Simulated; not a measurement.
# TaHF3: a trial structure relaxed, part 3 of 3

The task: take a trial cell of TaHF3 to zero force and stress.

DFT PBE, scalar-relativistic, plane waves, PAW. The steps go on from the part before.

## Step 5: Spin check on a coarse mesh

Input file input.yaml:

```yaml
crystal:
  lattice:
    - [4.0664500482, 0.0, 0.0]
    - [0.0, 4.0664500482, 0.0]
    - [0.0, 0.0, 30.78661072]
  atoms:
    - { symbol: Ta, position: [0.0, 0.0, 0.2957307913], spin: 1.0 }
    - { symbol: H, position: [0.0, 0.0, 0.3548791288] }
    - { symbol: F, position: [0.0, 0.5, 0.2965971642] }
    - { symbol: F, position: [0.5, 0.0, 0.2965971642] }
    - { symbol: F, position: [0.0, 0.0, 0.2330715464] }
  periodic: [true, true, false]
basis:
  ecutwfc: 420
kpoints:
  mp_grid: { grid: [4, 4, 1] }
hamiltonian:
  xc: pbe
scf:
  occupations: { method: gaussian, width: 0.1 }
  lower_state_search: "off"
output:
  forces: true
  stress: true
  eigenvalues: true
  populations: true
magnetization:
  spin_polarized: true
```

On the command line:

```sh
> dft run input.yaml --threads 1 --pin off --max-ram 2048MiB --backend cpu --events-out ev --progress --plain --runs-dir out
```

Log, shortened:

```text
[...]
SCF converged after 15 iterations
Magnetization: 0.8750 μB (17.9375 up, 17.0625 down)
Absolute magnetization: 0.9310 μB (∫|ρ↑−ρ↓|, with the PAW one-centre terms)
Spin contamination: 0.0024 ħ² per cell (⟨S²⟩ above its minimum at these occupations)
[...]
        0.000000       0.240042       0.000000
        0.000000       0.000000       0.000000
  P = ½ c Tr σ = 0.2400 N/m
--- Band table (eV; the first three rows and the last of 12) ---
[... band rows left out ...]
[...]
--- Löwdin populations: 5 sites ---
  site symbol       q [e]    m [muB]
     0     Ta     11.3097     0.8488
     1      H      1.3513    -0.0150
     2      F      7.3801    -0.0005
     3      F      7.3801    -0.0005
     4      F      7.4326     0.0261
  spilling = 0.004176 (of n_electrons = 35.000000)
```

Run time: 24 s. Hardware: 1 thread of Arm Neoverse V1, shared host; peak memory 0.6 GiB.

By site:

| atom | moment in the atom's sphere (μB) | Löwdin electrons |
| --- | --- | --- |
| Ta1 | 0.29 | 11.31 |
| H2 | 0.00 | 1.35 |
| F3 | 0.01 | 7.38 |
| F4 | 0.01 | 7.38 |
| F5 | 0.03 | 7.43 |

The same cell is solved with trial moments on Ta. The largest site moment that stays is 0.29 μB and the cell's total 0.88 μB. The workflow keeps spin only above 0.25 μB on a site, so spin is kept from here on.

## Step 6: Final relaxation

The end of the coarse run is the new start.

Edit input.yaml of step 5 so:

```diff
@@ -6,3 +6,3 @@
   atoms:
-    - { symbol: Ta, position: [0.0, 0.0, 0.2957307913], spin: 1.0 }
+    - { symbol: Ta, position: [0.0, 0.0, 0.2957307913], spin: 0.32 }
     - { symbol: H, position: [0.0, 0.0, 0.3548791288] }
@@ -15,3 +15,3 @@
 kpoints:
-  mp_grid: { grid: [4, 4, 1] }
+  mp_grid: { grid: [10, 10, 1] }
 hamiltonian:
@@ -20,3 +20,2 @@
   occupations: { method: gaussian, width: 0.1 }
-  lower_state_search: "off"
 output:
@@ -26,3 +25,12 @@
   populations: true
+  write_density: true
+  write_potential: true
+  elf: true
+  volumetric_format: npy
 magnetization:
   spin_polarized: true
+relax:
+  adjacent_minimum: "off"
+  f_tol: 0.01
+  max_steps: 80
+  cell: { stress_2d_tol: 0.02 }
```

On the command line:

```sh
> dft run input.yaml --threads 1 --pin off --max-ram 2048MiB --backend cpu --events-out ev --progress --plain --runs-dir out
```

Log:

```text
Warning: RAYON_NUM_THREADS=1 ignored (pool sized by the plan → 1); use --threads N
[... 10 set-up lines as earlier in the session ...]
Crystal: 5 atoms, lattice volume = 509.088 Å³
Basis set: ecut = 420 eV, 9975 PW (Γ), exchange–correlation on 60×60×432 points (8 copies of the dense FFT grid, shifted against one another)
Bands: 23, of which v1, the nominal top of the filled ones, is band 18 counted from 1 (17 counted from 0)
[... 1 set-up line as earlier in the session ...]
Space group: P4mm (ITA 99), of the structure as read, at distance tolerance 8.0e-5 Å
Magnetic group: BNS 99.163 (UNI 823), of the structure as read, at distance tolerance 8.0e-5 Å
k-points: 21 of 100
[... 7 set-up lines as earlier in the session ...]
Initial density: superposition of atomic densities (neutral atoms: chi_scale 0, normalization atom)
Starting moments: Σ|m| = 0.32 μB on 1 of 5 sites
[... 2 set-up lines as earlier in the session ...]
SCF iter   1: F=—  HF=-12377.024585 eV  |F-HF|=—  |Δ(HF+E_count)|=         —  Δρ=2.09e-2 (↑2.06e-2 ↓2.09e-2)  dr2=9.12e0  dr2_m=9.30e-3  M=0.407 μB ∫|m|=0.416 μB  β_m=0.30  ethr=3.10e-3  ⟨swp⟩=9.8  Hψ=6063  notcnv=0
Mixer restart at iter 1: flushing history
preconditioner: auto → LDOS  [metal: Δε(μ)=0.013 eV  Ē_g=10.994 eV  σ=0.100 eV  W_gap=0.07  n_scr=44 (ndim 8)  ℏωp=7.5 eV  f_vac=0.811  D(μ)=5.17/eV (n_scr^D=12)]
spin=Collinear: LDOS preconditioning applied to the charge; magnetization (m = ρ↑ − ρ↓) channel mixes plain (no charge-response kernel on spin).
SCF iter   2: F=—  HF=-12375.341512 eV  |F-HF|=—  |Δ(HF+E_count)|=    1.68e0  Δρ=1.29e-2 (↑1.24e-2 ↓1.29e-2)  dr2=4.13e0  dr2_m=8.98e-3  M=0.453 μB ∫|m|=0.465 μB  β_m=0.47  ethr=3.10e-3  ⟨swp⟩=2.7  Hψ=2204  notcnv=0  defer=28
SCF iter   3: F=—  HF=-12374.267265 eV  |F-HF|=—  |Δ(HF+E_count)|=    1.07e0  Δρ=6.09e-3 (↑5.57e-3 ↓6.09e-3)  dr2=8.82e-1  dr2_m=6.80e-3  M=0.562 μB ∫|m|=0.582 μB  β_m=0.59  ethr=3.10e-3  ⟨swp⟩=3.8  Hψ=2093  notcnv=0  defer=28
SCF iter   4: F=—  HF=-12374.266466 eV  |F-HF|=—  |Δ(HF+E_count)|=   7.99e-4  Δρ=2.41e-3 (↑2.41e-3 ↓2.07e-3)  dr2=5.83e-2  dr2_m=3.11e-3  M=0.592 μB ∫|m|=0.627 μB  β_m=0.72  ethr=2.52e-3  ⟨swp⟩=3.5  Hψ=2008  notcnv=0  defer=23
SCF iter   5: F=—  HF=-12374.335755 eV  |F-HF|=—  |Δ(HF+E_count)|=         —  Δρ=6.94e-4 (↑6.94e-4 ↓4.58e-4)  dr2=1.81e-3  dr2_m=8.76e-4  M=0.619 μB ∫|m|=0.659 μB  β_m=0.72  ethr=1.67e-4  ⟨swp⟩=3.0  Hψ=2160  notcnv=0  defer=27
SCF iter   6: F=—  HF=-12374.340605 eV  |F-HF|=—  |Δ(HF+E_count)|=   4.85e-3  Δρ=3.19e-4 (↑3.19e-4 ↓2.09e-4)  dr2=1.65e-4  dr2_m=2.74e-4  M=0.628 μB ∫|m|=0.669 μB  β_m=0.86  ethr=5.18e-6  ⟨swp⟩=3.0  Hψ=2178  notcnv=0  defer=26
SCF iter   7: F=—  HF=-12374.341653 eV  |F-HF|=—  |Δ(HF+E_count)|=   1.05e-3  Δρ=1.50e-4 (↑1.30e-4 ↓1.50e-4)  dr2=1.85e-5  dr2_m=8.63e-5  M=0.649 μB ∫|m|=0.690 μB  β_m=0.93  ethr=4.72e-7  ⟨swp⟩=2.9  Hψ=2076  notcnv=0  defer=27
SCF iter   8: F=—  HF=-12374.342328 eV  |F-HF|=—  |Δ(HF+E_count)|=   6.75e-4  Δρ=1.32e-4 (↑9.75e-5 ↓1.32e-4)  dr2=2.25e-5  dr2_m=5.35e-5  M=0.669 μB ∫|m|=0.711 μB  β_m=0.97  ethr=5.30e-8  ⟨swp⟩=3.1  Hψ=2181  notcnv=0  defer=27
SCF iter   9: F=—  HF=-12374.342437 eV  |F-HF|=—  |Δ(HF+E_count)|=   1.09e-4  Δρ=1.17e-4 (↑9.37e-5 ↓1.17e-4)  dr2=8.17e-6  dr2_m=4.93e-5  M=0.687 μB ∫|m|=0.730 μB  β_m=0.24  ethr=5.30e-8  ⟨swp⟩=2.5  Hψ=1821  notcnv=0  defer=27
SCF iter  10: F=—  HF=-12374.342531 eV  |F-HF|=—  |Δ(HF+E_count)|=   9.44e-5  Δρ=1.30e-4 (↑1.09e-4 ↓1.30e-4)  dr2=7.51e-6  dr2_m=6.34e-5  M=0.712 μB ∫|m|=0.755 μB  β_m=0.99  ethr=2.33e-8  ⟨swp⟩=3.3  Hψ=2214  notcnv=0  defer=27
SCF iter  11: F=-12374.342950 eV  HF=-12374.342946 eV  |F-HF|=4.12e-6  |Δ(HF+E_count)|=   4.15e-4  Δρ=1.55e-4 (↑1.55e-4 ↓1.23e-4)  dr2=1.55e-5  dr2_m=8.61e-5  M=0.768 μB ∫|m|=0.814 μB  β_m=0.51  ethr=2.14e-8  ⟨swp⟩=3.6  Hψ=2564  notcnv=0  defer=27
SCF iter  12: F=-12374.343070 eV  HF=-12374.343072 eV  |F-HF|=1.85e-6  |Δ(HF+E_count)|=   1.26e-4  Δρ=1.68e-4 (↑1.68e-4 ↓1.01e-4)  dr2=1.69e-4  dr2_m=3.53e-5  M=0.804 μB ∫|m|=0.851 μB  β_m=0.77  ethr=2.14e-8  ⟨swp⟩=3.9  Hψ=2804  notcnv=0  defer=27
SCF iter  13: F=-12374.342692 eV  HF=-12374.342674 eV  |F-HF|=1.81e-5  |Δ(HF+E_count)|=   3.98e-4  Δρ=1.73e-4 (↑1.29e-4 ↓1.73e-4)  dr2=2.08e-5  dr2_m=9.97e-5  M=0.731 μB ∫|m|=0.775 μB  β_m=0.77  ethr=2.14e-8  ⟨swp⟩=4.1  Hψ=2952  notcnv=0  defer=27  recentre
SCF iter  14: F=-12374.343108 eV  HF=-12374.343098 eV  |F-HF|=1.00e-5  |Δ(HF+E_count)|=   4.24e-4  Δρ=8.98e-5 (↑6.99e-5 ↓8.98e-5)  dr2=4.03e-6  dr2_m=2.81e-5  M=0.792 μB ∫|m|=0.838 μB  β_m=0.60  ethr=2.14e-8  ⟨swp⟩=3.9  Hψ=2732  notcnv=0  defer=27
SCF iter  15: F=-12374.343008 eV  HF=-12374.343025 eV  |F-HF|=1.65e-5  |Δ(HF+E_count)|=   7.34e-5  Δρ=2.38e-4 (↑1.91e-4 ↓2.38e-4)  dr2=3.40e-5  dr2_m=2.07e-4  M=0.820 μB ∫|m|=0.867 μB  β_m=0.89  ethr=1.15e-8  ⟨swp⟩=4.0  Hψ=2888  notcnv=0  defer=27  recentre
SCF iter  16: F=-12374.343129 eV  HF=-12374.343126 eV  |F-HF|=3.14e-6  |Δ(HF+E_count)|=   1.01e-4  Δρ=2.79e-5 (↑2.22e-5 ↓2.79e-5)  dr2=4.52e-7  dr2_m=2.74e-6  M=0.799 μB ∫|m|=0.846 μB  β_m=0.94  ethr=1.15e-8  ⟨swp⟩=3.9  Hψ=2789  notcnv=0  defer=27
SCF iter  17: F=-12374.343126 eV  HF=-12374.343126 eV  |F-HF|=5.20e-7  |Δ(HF+E_count)|=   2.96e-7  Δρ=4.80e-5 (↑3.85e-5 ↓4.80e-5)  dr2=1.13e-6  dr2_m=8.45e-6  M=0.806 μB ∫|m|=0.853 μB  β_m=0.94  ethr=1.29e-9  ⟨swp⟩=4.1  Hψ=2805  notcnv=0  defer=27  recentre
SCF iter  18: F=-12374.343131 eV  HF=-12374.343131 eV  |F-HF|=1.03e-7  |Δ(HF+E_count)|=   5.16e-6  Δρ=2.14e-6 (↑2.14e-6 ↓1.12e-6)  dr2=9.42e-9  dr2_m=1.00e-8  M=0.802 μB ∫|m|=0.849 μB  β_m=0.97  ethr=1.29e-9  ⟨swp⟩=3.4  Hψ=2462  notcnv=0  defer=27
SCF iter  19: F=-12374.343131 eV  HF=-12374.343131 eV  |F-HF|=6.51e-8  |Δ(HF+E_count)|=   4.50e-8  Δρ=9.02e-7 (↑9.02e-7 ↓4.70e-7)  dr2=3.70e-9  dr2_m=7.80e-10  M=0.802 μB ∫|m|=0.849 μB  β_m=0.82  ethr=2.69e-11  ⟨swp⟩=3.3  Hψ=2222  notcnv=0  defer=27
SCF iter  20: F=-12374.343131 eV  HF=-12374.343131 eV  |F-HF|=1.06e-9  |Δ(HF+E_count)|=   6.52e-8  Δρ=3.33e-7 (↑3.33e-7 ↓1.84e-7)  dr2=1.35e-10  dr2_m=2.73e-10  M=0.802 μB ∫|m|=0.848 μB  ethr=1.06e-11  ⟨swp⟩=17.8  Hψ=9213  notcnv=0
at 2 of the mixer's solves, the last at iteration 11, it left a direction of its history that read negative out of its fit and stepped the other way along it
SCF 1 converged in 20 iterations: F = -12374.343131 eV  dr2 = 1.35e-10
relax step   1: F+E_penalty+E_count = -12374.34313132 eV  Δ(F+E_penalty+E_count) = +0.000e0 eV  max|allowed force component| = 1.060e-1 eV/Å  Δτ_max = 0.0000 Å  P = +0.211 N/m  Ω = 509.088 Å³  fix = [c, alpha, beta]  reactions: c +0.000 N/m  (20 SCF iters, dr2 threshold 1.00e-7 eV, accepted)
[... 20 lines left out ...]
relax step   2: F+E_penalty+E_count = -12374.34313257 eV  Δ(F+E_penalty+E_count) = -1.252e-6 eV  max|allowed force component| = 4.828e-3 eV/Å  Δτ_max = 0.0025 Å  P = +0.064 N/m  Ω = 510.124 Å³  energy of the carried Pulay correction = -4.788e-4 eV  fix = [c, alpha, beta]  reactions: c +0.000 N/m  (8 SCF iters, dr2 threshold 5.00e-7 eV, accepted)
[... 13 lines left out ...]
relax step   3: F+E_penalty+E_count = -12374.34296057 eV  Δ(F+E_penalty+E_count) = +1.720e-4 eV  max|allowed force component| = 4.034e-3 eV/Å  Δτ_max = 0.0005 Å  P = +0.007 N/m  Ω = 510.571 Å³  energy of the carried Pulay correction = -6.852e-4 eV  fix = [c, alpha, beta]  reactions: c +0.000 N/m  (7 SCF iters, dr2 threshold 5.38e-9 eV, accepted)
[... 12 lines left out ...]
relax step   4: F+E_penalty+E_count = -12374.34362615 eV  Δ(F+E_penalty+E_count) = -6.656e-4 eV  max|allowed force component| = 3.981e-3 eV/Å  Δτ_max = 0.0000 Å  P = +0.018 N/m  Ω = 510.571 Å³  fix = [c, alpha, beta]  reactions: c +0.000 N/m  stress off target by 1.79e-2 N/m on what of the cell is left free  SCF on the basis re-selected at this cell (its energy is not comparable with the rows above)  (7 SCF iters)
basis re-selected at this cell: Δ(F+E_penalty+E_count) = -6.656e-4 eV, ΔP = +0.011 N/m vs the last step (what re-selecting the basis moved, of the pressure what is left beyond the Pulay correction that the steps carried, after the strain that the cell walked since its last selection, with what the two solves' SCF thresholds leave and, on support functions, any second-order correction that the steps lacked; it is no measure of the basis error at this ecutwfc). This SCF's stress stands 1.79e-2 N/m from its target on what of the cell is left free (relax.cell.stress_2d_tol is 2.00e-2 N/m) and its largest allowed force component is 3.98e-3 eV/Å (relax.f_tol is 1.00e-2 eV/Å): within both
WARN: The output density's exchange-correlation potential varies sharply where the density is thin. Do not read a vacuum level from v_tot or v_xc, or from such a field of the output density. On a cell that repeats whose density bears no net charge and no dipole along the vacuum's axis use v_es (v_loc + v_h of the components); under efield.dipole_correction with no amplitude use v_es + v_field, which holds any external_charges[].barrier, or the levels of the report's work_function block, which leave it out; under a non-zero efield.amplitude the vacuum is tilted and has no level; on a cell that repeats and bears such a dipole with no correction it is tilted too, and efield.dipole_correction with no amplitude gives each side of its ramp a level where efield: is served; in a cell that repeats whose density bears a net charge (total_charge, or a fill off its count) it is curved and has none; of a slab under crystal.periodic whose density bears no net charge use v_es, which has a level on each side, short of where the two are joined; of another it falls or rises all the way out and has none; of a slab beside external_charges read slab_vacuum_level instead, which it has where they leave it neutral. The grid or the basis barely resolves most such structure, and the values can differ between equally converged runs; as a rule a tighter scf.convergence.dr2_threshold does not remove it. Where the density itself ripples (under the LDA too) a higher basis.ecutwfc lessens it. The files hold the spikes' plane waves up to the density's cutoff. Files: v_tot_of_output_density and the like, and their columns of v_z.tsv (output.write_potential); v_xc_of_output_density and the like, and their columns of v_comp_z.tsv (output.write_potential_components). Measured: with its Gaussian average of σ = 0.25 Å subtracted twice, the exchange-correlation potential is over 0.1 eV at 1603 of the grid points where the equally averaged density (valence and model cores) is under 1e-3 e/Å³, and 1.12 eV at the most among them, at an averaged density of 1.6e-7 e/Å³. The input density's (outcome.potential() and, of a run that writes arrays, v_tot and v_xc) is over 0.1 eV, so measured, at 1155 points of its own thin density, 0.815 eV at the most. See output.write_potential in the manual, Limitations
SCF converged after 7 iterations
Magnetization: 0.8095 μB (17.9048 up, 17.0952 down)
Absolute magnetization: 0.8585 μB (∫|ρ↑−ρ↓|, with the PAW one-centre terms)
Spin contamination: 0.0021 ħ² per cell (⟨S²⟩ above its minimum at these occupations)
Per-site moments (μB) at R_I (Å): [(0.2674489955554597, 0.7507431967993199), (-0.0029858379768795164, 0.7507431967993199), (0.006151234738389626, 0.8399985102574045), (0.006151234738389627, 0.8399985102574045), (0.023853578503921988, 0.7973362151763609)]
Free energy (F): -12374.343626 eV
Harris-Foulkes:  -12374.343626 eV  (|F-HF|=2.91e-11)
Internal energy: -12374.325510 eV  (E = F + TS)
E sigma→0 (E₀):  -12374.334568 eV
Entropy (-TS):   -0.018116 eV (-3.623 meV/atom)
Fermi energy:    -5.553388 eV
--- Per-component energies (eV) ---
  E_band       = -858.296600
  E_kinetic    = 993.295043
  E_local      = -47389.642282  (includes V_loc(G=0)·N_el)
  E_nonlocal   = 234.799625
  E_hartree    = 23065.542043
  E_xc         = -462.968446
  E_vxc        = -517.127361  (∫ρ·V_xc dr)
  E_paw        = -8998.068361  (= ΣΔE_a)
  E_vpaw       = -310.710958  (= ΣTr[D̂ρ^β])
  E_aug_tail   = 0.005174  (compensation charges beyond the density's cutoff)
  E_ewald      = 20182.711695
  E_smearing   = -0.018116  (= −TS)
  E_closure    = 0.000000  (closes the sum)
  Σ components = -12374.343626   (vs F -12374.343626, Δ=0.00e0)
--- Forces (eV/Å), atoms counted from 1 ---
  atom   1  Ta    -0.00000000    -0.00000000    -0.00398748
  atom   2  H      0.00000000     0.00000000     0.00028772
  atom   3  F     -0.00000000     0.00000000    -0.00007907
  atom   4  F      0.00000000    -0.00000000    -0.00007907
  atom   5  F      0.00000000     0.00000000     0.00382523
  max |Σ_I F_I| component: 3.27e-5 eV/Å
--- 2D stress c σ (N/m, compression-positive) ---
        0.017929       0.000000      -0.000000
        0.000000       0.017929      -0.000000
       -0.000000      -0.000000       0.000000
  P = ½ c Tr σ = 0.0179 N/m
--- Band table (eV; the first three rows and the last of 42) ---
  k-point 0 ↑: bands = ["-76.2696", "-42.9835", "-42.9835", "-42.6478", "-32.8015", "-32.6177", "-29.6599", "-14.3359", "-14.3359", "-13.6064", "-13.2671", "-13.2671", "-13.1458", "-12.2494", "-11.2014", "-11.2014", "-8.1349", "-6.7796", "-5.6964", "-5.6964", "-3.7175", "-3.7057", "-1.5009"]
  k-point 1 ↑: bands = ["-76.2695", "-42.9991", "-42.9832", "-42.6475", "-32.7704", "-32.5831", "-29.6595", "-14.5638", "-14.3302", "-13.6298", "-13.3299", "-13.3233", "-13.1924", "-12.2471", "-11.1999", "-11.1697", "-8.1202", "-6.6536", "-5.6910", "-5.6082", "-3.6718", "-3.3816", "-1.4144"]
  k-point 2 ↑: bands = ["-76.2693", "-43.0394", "-42.9825", "-42.6468", "-32.7302", "-32.4484", "-29.6585", "-15.1607", "-14.3121", "-13.7106", "-13.4899", "-13.4153", "-13.2796", "-12.2410", "-11.1960", "-11.1017", "-8.0825", "-6.3262", "-5.6770", "-5.3659", "-3.5639", "-2.5911", "-1.1556"]
  k-point 20 ↓: bands = ["-75.9418", "-42.6718", "-42.6718", "-42.2486", "-31.9699", "-31.9699", "-29.6029", "-16.5353", "-16.4565", "-14.8945", "-13.8957", "-13.8957", "-12.6625", "-12.1353", "-10.9178", "-10.9178", "-7.8276", "-3.9972", "-3.9972", "-3.6778", "0.7349", "0.7465", "1.0153"]
--- Relaxed structure (3 steps of the walk, 3 accepted, 1 SCFs on fresh bases) ---
  F+E_penalty+E_count = -12374.34362615 eV   max|allowed force component| = 3.981e-3 eV/Å   (the final SCF, on the basis selected at the relaxed cell)
  cell:  # Å, volume = 510.5706 Å³
    - [4.072367567547156, 0.0, 1.4313627077703986e-129]
    - [0.0, 4.072367567547156, 0.0]
    - [1.0836677190405523e-128, 0.0, 30.78661072]
  atoms:
    - { symbol: Ta, position: [-9.551381101883244e-35, 0.0, 0.2957608531056522] }
    - { symbol: H, position: [-4.743545812837856e-35, 0.0, 0.3548769254770084] }
    - { symbol: F, position: [-1.8838666585676551e-34, 0.49999999999999994, 0.29663106414955714] }
    - { symbol: F, position: [0.49999999999999994, 0.0, 0.29663106414955714] }
    - { symbol: F, position: [-4.750483526097661e-35, 0.0, 0.23297588801822475] }
--- Löwdin populations: 5 sites ---
  site symbol       q [e]    m [muB]
     0     Ta     11.3093     0.7853
     1      H      1.3500    -0.0144
     2      F      7.3810    -0.0005
     3      F      7.3810    -0.0005
     4      F      7.4327     0.0246
  spilling = 0.004175 (of n_electrons = 35.000000)
```

Run time: 5.8 min. Hardware: 1 thread of Arm Neoverse V1, shared host; peak memory 0.85 GiB.

Step by step:

| step | energy from step 1 (eV/cell) | largest force component (eV/Å) | area (Å²) |
| --- | --- | --- | --- |
| 1 | 0.0000 | 0.1060 | 16.536 |
| 2 | 0.0000 | 0.0048 | 16.570 |
| 3 | 0.0002 | 0.0040 | 16.584 |
| 4 | -0.0005 | 0.0040 | 16.584 |

Step 1 is the start. The plane-wave basis is chosen anew at step 4, where the geometry repeats and the energy can jump.

|  | before | after |
| --- | --- | --- |
| a (Å) | 4.066 | 4.072 |
| b (Å) | 4.066 | 4.072 |
| γ (°) | 90.0 | 90.0 |
| area (Å²/atom) | 3.31 | 3.32 |
| thickness between outermost nuclei (Å) | 3.75 | 3.75 |
| shortest distance (Å) | 1.821 | 1.820 |
| layer group | p4mm (No. 55) | p4mm (No. 55) |

Per atom:

| atom | moment in the atom's sphere (μB) | Löwdin electrons |
| --- | --- | --- |
| Ta1 | 0.27 | 11.31 |
| H2 | 0.00 | 1.35 |
| F3 | 0.01 | 7.38 |
| F4 | 0.01 | 7.38 |
| F5 | 0.02 | 7.43 |

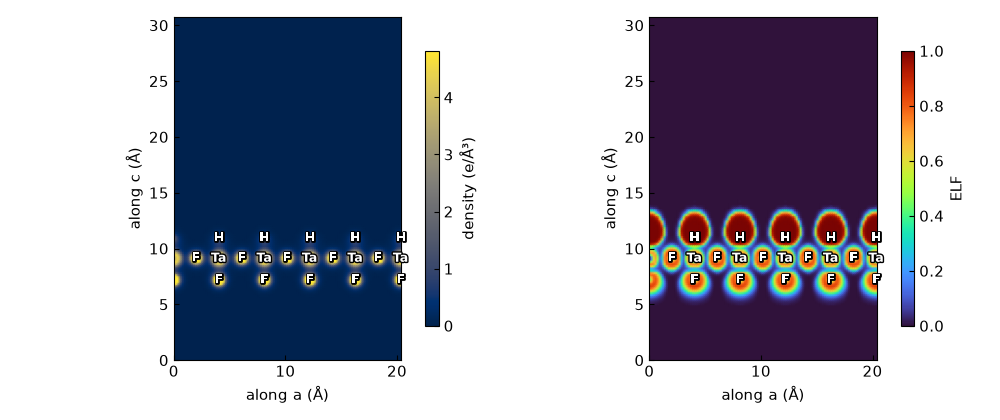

Density (left) and ELF (right) in a lattice plane of the grid's cell (edges 4.07 and 30.79 Å, at 0.000 of the third edge), which holds Ta and H and F. Only atoms in the plane are labelled; the density scale stops at 4.81 e/Å³. Both are smooth fields of the valence electrons: close to the nuclei they are not physical.

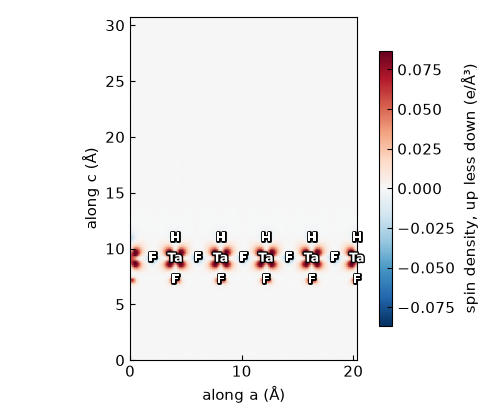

Spin density in a lattice plane of the grid's cell (edges 4.07 and 30.79 Å, at 0.000 of the third edge), which holds Ta and H and F.

Maxima of ELF outside the ion cores: 1.00 beside H, off the lines to its neighbours, 1.1 Å from H; 1.00 at H; 0.84 beside F, off the lines to its neighbours, 0.6 Å from F.

## Step 7: What came out

This closing draws on all 3 parts. Changes of volume or cell count from the first structure of part 1.

```
                                                              quantity                                value
                                symmetry at the end (tolerance 0.05 Å)            layer group p4mm (No. 55)
                                                          relaxed cell  a = 4.072 Å, b = 4.072 Å, γ = 90.0°
                                                                  area                         3.32 Å²/atom
                                    thickness between outermost nuclei                               3.75 Å
energy over the elements (uncorrected; H, N, O, F and Cl as molecules)                        -1.89 eV/atom
                                                       gap on the mesh                         none (metal)
                                                          total moment                         0.81 μB/cell
```

In words: The layer group p4mm (No. 55) is kept, and the area per atom grows by 7.8 % from the first guess. A negative formation energy is needed for stability but isn't enough; other structures and compounds were not set against it here. No finished test with a distortion of lower symmetry is shown, so the end may be a saddle point. Spin-orbit coupling is left out for Ta. Other magnetic orders were not searched.
